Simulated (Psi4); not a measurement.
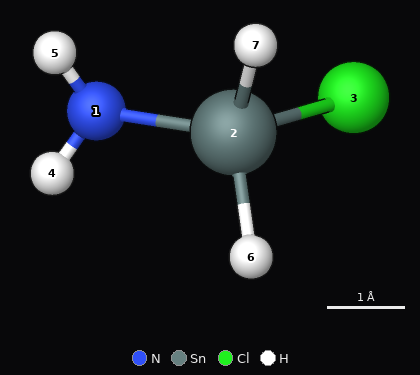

The structure (ball-and-stick view, seen at a tilt; atoms are numbered from 1 in the order of the input). Sticks mark near contacts. Bond lengths as drawn: Cl–Sn 2.34 Å, H–N 1.01 Å, H–Sn 1.70 Å and N–Sn 2.00 Å.

Run report: SnNH$_{4}$Cl, energy and gradient calculation

System: SnNH$_{4}$Cl, SMILES [NH2][SnH2][Cl].
Method: TPSSh/def2-SVP, RKS, core potentials def2 (Psi4 1.11).

The geometry comes from this level: PBE0-D4/def2-TZVP.

Log:
```
gradient() will perform analytic gradient computation.

   => Loading Basis Set <=

    Name: DEF2-SVP
    Role: ORBITAL
    Keyword: BASIS

    !!!  WARNING: ECP capability is in beta. Please check occupations closely.  !!!

         ---------------------------------------------------------
                                   SCF
                              RKS Reference
                        1 Threads,   1525 MiB Core
         ---------------------------------------------------------

  ==> Geometry <==

    Molecular point group: c1
    Full point group: C1

    Geometry (in Angstrom), charge = 0, multiplicity = 1:

       Center              X                  Y                   Z               Mass
    ------------   -----------------  -----------------  -----------------  -----------------
         N           -1.452940058077     0.372387741616    -1.326688447404    14.003074004430
         SN           0.082159941923     0.433887741616    -0.042388447404   119.902201630000
         CL           0.366259941923    -1.741012258384     0.759511552596    34.968852682000
         H           -2.283640058077     0.877987741616    -1.057988447404     1.007825032230
         H           -1.236540058077     0.557687741616    -2.294488447404     1.007825032230
         H           -0.307340058077     1.369287741616     1.323111552596     1.007825032230
         H            1.532259941923     0.809287741616    -0.847188447404     1.007825032230

  Running in c1 symmetry.

  Rotational constants: A =      0.30623  B =      0.09212  C =      0.07432 [cm^-1]
  Rotational constants: A =   9180.52776  B =   2761.82448  C =   2228.17106 [MHz]
  Nuclear repulsion =  186.923705781262044

  Charge       = 0
  Multiplicity = 1
  Electrons    = 50
  Nalpha       = 25
  Nbeta        = 25

  ==> Algorithm <==

  SCF Algorithm Type is DF.
  DIIS enabled.
  MOM disabled.
  Fractional occupation disabled.
  Guess Type is GWH.
  Energy threshold   = 1.00e-08
  Density threshold  = 1.00e-08
  Integral threshold = 1.00e-12

  ==> Primary Basis <==

  Basis Set: DEF2-SVP
    Blend: DEF2-SVP
    Number of shells: 36
    Number of basis functions: 78
    Number of Cartesian functions: 82
    Spherical Harmonics?: true
    Max angular momentum: 2

  Core potential: DEF2-SVP
    Number of shells: 4
    Number of ECP primitives: 18
    Number of ECP core electrons: 28
    Max angular momentum: 3

  ==> DFT Potential <==

   => LibXC <=

    Version 7.1.2

   => Composite Functional: TPSSH <=

    TPSSh Hyb-GGA Exchange-Correlation Functional

    Deriv               =              1
    GGA                 =           TRUE
    Meta                =           TRUE

    Exchange Hybrid     =           TRUE
    MP2 Hybrid          =          FALSE

   => Exchange Functionals <=

    0.9000   Tao, Perdew, Staroverov & Scuseria

   => Exact (HF) Exchange <=

    0.1000               HF

   => Correlation Functionals <=

    1.0000   Tao, Perdew, Staroverov & Scuseria

   => LibXC Density Thresholds  <==

    XC_HYB_MGGA_XC_TPSSH:  1.00E-15

   => Molecular Quadrature <=

    Radial Scheme          =       TREUTLER
    Pruning Scheme         =           NONE
    Nuclear Scheme         =       TREUTLER

    Blocking Scheme        =         OCTREE
    BS radius alpha        =              1
    Pruning alpha          =              1
    Radial Points          =             75
    Spherical Points       =            302
    Total Points           =         151318
    Total Blocks           =           1187
    Max Points             =            256
    Max Functions          =             77
    Weights Tolerance      =       1.00E-15

   => Loading Basis Set <=

    Name: (DEF2-SVP AUX)
    Role: JKFIT
    Keyword: DF_BASIS_SCF

  ==> Integral Setup <==

  DFHelper Memory: AOs need 0.025 GiB; user supplied 0.453 GiB.
  SCF_SUBTYPE=INCORE selected. In-core MEM_DF algorithm will be used.
  Using in-core AOs.

  ==> MemDFJK: Density-Fitted J/K Matrices <==

    J tasked:                   Yes
    K tasked:                   Yes
    wK tasked:                   No
    Memory [MiB]:               463
    Algorithm:                 Core
    Schwarz Cutoff:           1E-12
    Mask sparsity (%):       1.9724
    Fitting Condition:        1E-10

   => Auxiliary Basis Set <=

  Basis Set: (DEF2-SVP AUX)
    Blend: DEF2-UNIVERSAL-JKFIT
    Number of shells: 133
    Number of basis functions: 495
    Number of Cartesian functions: 637
    Spherical Harmonics?: true
    Max angular momentum: 5

  Cached 100.0% of DFT collocation blocks in 0.665 [GiB].

  Minimum eigenvalue in the overlap matrix is 2.1015194673E-02.
  Reciprocal condition number of the overlap matrix is 4.5552784424E-03.
    Using symmetric orthogonalization.

  ==> Pre-Iterations <==

  SCF Guess: Generalized Wolfsberg-Helmholtz applied to core Hamiltonian.

   -------------------------------------------------------
    Irrep   Nso     Nmo     Nalpha   Nbeta   Ndocc  Nsocc
   -------------------------------------------------------
     A         78      78      25      25      25       0
   -------------------------------------------------------
    Total      78      78      25      25      25       0
   -------------------------------------------------------

  ==> Iterations <==

                           Total Energy        Delta E     RMS |[F,P]|

   @DF-RKS iter   1:  -724.64654663023248   -7.24647e+02   1.45106e-01 ADIIS
   @DF-RKS iter   2:  -731.13527701900989   -6.48873e+00   1.06314e-02 ADIIS/DIIS
   @DF-RKS iter   3:  -730.64584993590097    4.89427e-01   1.41834e-02 ADIIS/DIIS
   @DF-RKS iter   4:  -731.41186848383586   -7.66019e-01   2.49533e-03 ADIIS/DIIS
   @DF-RKS iter   5:  -731.43175361501699   -1.98851e-02   1.39217e-03 ADIIS/DIIS
   @DF-RKS iter   6:  -731.43620151106052   -4.44790e-03   6.13477e-04 ADIIS/DIIS
   @DF-RKS iter   7:  -731.43732339479016   -1.12188e-03   1.28627e-04 ADIIS/DIIS
   @DF-RKS iter   8:  -731.43738065694424   -5.72622e-05   1.53914e-05 DIIS
   @DF-RKS iter   9:  -731.43738160619239   -9.49248e-07   3.44169e-06 DIIS
   @DF-RKS iter  10:  -731.43738164916499   -4.29726e-08   6.19750e-07 DIIS
   @DF-RKS iter  11:  -731.43738165044613   -1.28114e-09   6.67724e-08 DIIS
   @DF-RKS iter  12:  -731.43738165046364   -1.75078e-11   1.16848e-08 DIIS
   @DF-RKS iter  13:  -731.43738165046432   -6.82121e-13   2.03522e-09 DIIS
  Energy and wave function converged.

  ==> Post-Iterations <==

   Electrons on quadrature grid:
      Ntotal   =   49.9999943482 ; deviation = -5.652e-06

    Orbital Energies [Eh]
    ---------------------

    Doubly Occupied:

       1A   -101.319424     2A    -14.251919     3A     -9.345546
       4A     -7.098793     5A     -7.092029     6A     -7.091949
       7A     -5.050264     8A     -3.406272     9A     -3.403065
      10A     -3.402269    11A     -1.017553    12A     -1.013768
      13A     -1.010931    14A     -1.008027    15A     -1.007437
      16A     -0.805280    17A     -0.756228    18A     -0.504207
      19A     -0.467600    20A     -0.365770    21A     -0.342910
      22A     -0.337938    23A     -0.281616    24A     -0.278259
      25A     -0.243181

    Virtual:

      26A     -0.020280    27A     -0.003268    28A      0.016351
      29A      0.064277    30A      0.093635    31A      0.119494
      32A      0.181988    33A      0.206565    34A      0.211950
      35A      0.265016    36A      0.293193    37A      0.335759
      38A      0.425778    39A      0.440793    40A      0.524932
      41A      0.588554    42A      0.633897    43A      0.634303
      44A      0.694917    45A      0.722965    46A      0.783379
      47A      0.803239    48A      0.803945    49A      0.811945
      50A      0.831210    51A      0.874425    52A      0.880966
      53A      0.895512    54A      0.967922    55A      0.984383
      56A      1.023519    57A      1.257887    58A      1.286436
      59A      1.481207    60A      1.488997    61A      1.544687
      62A      1.603409    63A      1.637721    64A      1.749648
      65A      1.788433    66A      1.853701    67A      1.942600
      68A      2.122941    69A      2.127628    70A      2.517904
      71A      2.587907    72A      2.726909    73A      3.104345
      74A      3.348947    75A     14.851650    76A     14.929200
      77A     15.342587    78A     51.852880

    Final Occupation by Irrep:
              A
    DOCC [    25 ]
    NA   [    25 ]
    NB   [    25 ]

  @DF-RKS Final Energy:  -731.43738165046432

   => Energetics <=

    Nuclear Repulsion Energy =            186.9237057812620435
    One-Electron Energy =               -1461.2470792298852302
    Two-Electron Energy =                 592.3187244923826711
    DFT Exchange-Correlation Energy =     -49.4327326942237804
    Empirical Dispersion Energy =           0.0000000000000000
    VV10 Nonlocal Energy =                  0.0000000000000000
    Total Energy =                       -731.4373816504643173

Computation Completed

Properties will be evaluated at   0.000000,   0.000000,   0.000000 [a0]

Properties computed using the SCF density matrix

 Multipole Moments:

 ------------------------------------------------------------------------------------
     Multipole            Electronic (a.u.)      Nuclear  (a.u.)        Total (a.u.)
 ------------------------------------------------------------------------------------

 L = 1.  Multiply by 2.5417464519 to convert [e a0] to [Debye]
 Dipole X            :          8.1338499           -8.3750827           -0.2412328
 Dipole Y            :         27.4336181          -26.1362595            1.2973586
 Dipole Z            :         -0.1916387           -0.3481298           -0.5397686
 Magnitude           :                                                    1.4257218

 ------------------------------------------------------------------------------------

	total time  =          7 seconds =       0.12 minutes

         ------------------------------------------------------------
                                   SCF GRAD
         ------------------------------------------------------------

  ==> Geometry <==

    Molecular point group: c1
    Full point group: C1

    Geometry (in Angstrom), charge = 0, multiplicity = 1:

       Center              X                  Y                   Z               Mass
    ------------   -----------------  -----------------  -----------------  -----------------
         N           -1.452940058077     0.372387741616    -1.326688447404    14.003074004430
         SN           0.082159941923     0.433887741616    -0.042388447404   119.902201630000
         CL           0.366259941923    -1.741012258384     0.759511552596    34.968852682000
         H           -2.283640058077     0.877987741616    -1.057988447404     1.007825032230
         H           -1.236540058077     0.557687741616    -2.294488447404     1.007825032230
         H           -0.307340058077     1.369287741616     1.323111552596     1.007825032230
         H            1.532259941923     0.809287741616    -0.847188447404     1.007825032230

  Nuclear repulsion =  186.923705781262044

  ==> Basis Set <==

  Basis Set: DEF2-SVP
    Blend: DEF2-SVP
    Number of shells: 36
    Number of basis functions: 78
    Number of Cartesian functions: 82
    Spherical Harmonics?: true
    Max angular momentum: 2

  Core potential: DEF2-SVP
    Number of shells: 4
    Number of ECP primitives: 18
    Number of ECP core electrons: 28
    Max angular momentum: 3

  ==> DFJKGrad: Density-Fitted SCF Gradients <==

    Gradient:                    1
    J tasked:                  Yes
    K tasked:                  Yes
    wK tasked:                  No
    Integrals threads:           1
    Memory [MiB]:             1144
    Schwarz Cutoff:          1E-12
    Fitting Condition:       1E-10

   => Auxiliary Basis Set <=

  Basis Set: (DEF2-SVP AUX)
    Blend: DEF2-UNIVERSAL-JKFIT
    Number of shells: 133
    Number of basis functions: 495
    Number of Cartesian functions: 637
    Spherical Harmonics?: true
    Max angular momentum: 5

  ==> DFT Potential <==

   => LibXC <=

    Version 7.1.2

   => Composite Functional: TPSSH <=

    TPSSh Hyb-GGA Exchange-Correlation Functional

    Deriv               =              1
    GGA                 =           TRUE
    Meta                =           TRUE

    Exchange Hybrid     =           TRUE
    MP2 Hybrid          =          FALSE

   => Exchange Functionals <=

    0.9000   Tao, Perdew, Staroverov & Scuseria

   => Exact (HF) Exchange <=

    0.1000               HF

   => Correlation Functionals <=

    1.0000   Tao, Perdew, Staroverov & Scuseria

   => LibXC Density Thresholds  <==

    XC_HYB_MGGA_XC_TPSSH:  1.00E-15

   => Molecular Quadrature <=

    Radial Scheme          =       TREUTLER
    Pruning Scheme         =           NONE
    Nuclear Scheme         =       TREUTLER

    Blocking Scheme        =         OCTREE
    BS radius alpha        =              1
    Pruning alpha          =              1
    Radial Points          =             75
    Spherical Points       =            302
    Total Points           =         151318
    Total Blocks           =           1187
    Max Points             =            256
    Max Functions          =             77
    Weights Tolerance      =       1.00E-15

  -Total Gradient:
     Atom            X                  Y                   Z
    ------   -----------------  -----------------  -----------------
       1        0.001673219920     0.004926223190     0.000109458662
       2       -0.004336561811    -0.006356126011    -0.002038822849
       3       -0.001720155728     0.009957857352    -0.004022875712
       4        0.007687901001    -0.004154026110    -0.002184294750
       5       -0.001594323892    -0.001322125701     0.008807750647
       6        0.000439187654    -0.002039164991    -0.002148014766
       7       -0.002438662487    -0.001153451846     0.001268144842

	total time  =          2 seconds =       0.03 minutes
```

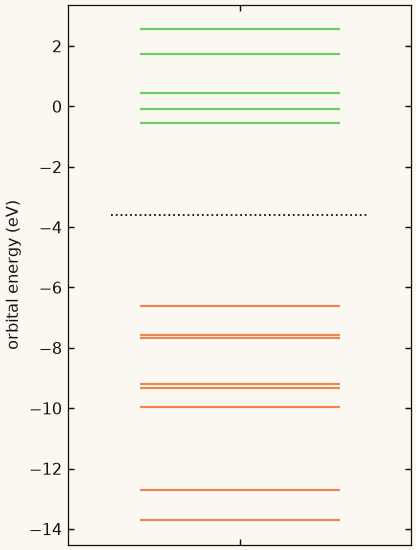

Orbital energies near the frontier; the dotted line parts filled from empty levels, and levels within 0.02 eV of each other stand side by side. Highest filled −6.62 eV, lowest empty −0.55 eV, 6.07 eV apart.

The run was set up as follows.

Input file (run.py):
```python
import psi4

psi4.set_memory(1600000000)
psi4.set_num_threads(1)
psi4.core.set_output_file('clh4nsn.out', False)

geom = psi4.geometry("""
0 1
N     -0.972800    -0.020100    -0.835200
Sn     0.562300     0.041400     0.449100
Cl     0.846400    -2.133500     1.251000
H     -1.803500     0.485500    -0.566500
H     -0.756400     0.165200    -1.803000
H      0.172800     0.976800     1.814600
H      2.012400     0.416800    -0.355700
symmetry c1
""")

psi4.set_options({
    'basis': 'def2-SVP',
    'reference': 'rks',
    'scf_type': 'df',
    'guess': 'gwh',
})

result = psi4.gradient("TPSSH")
print('gradient / Eh bohr^-1')
print(result.np.round(6))
for k, v in sorted(psi4.core.scalar_variables().items()):
    print(f'{k:45s} {v:18.10f}')
```

Launch command:
```bash
python run.py
```

Key numbers:

```tsv
quantity	value
outcome	converged
total energy	−731.437382 hartree
basis functions	78
largest force	0.559 eV/Å
HOMO	−6.62 eV
LUMO	−0.55 eV
dipole moment	3.62 D
hardware	1 thread of Intel Xeon (Granite Rapids), 16 GiB of memory available, shared host
wall time	10 s
peak memory	0.91 GiB
```
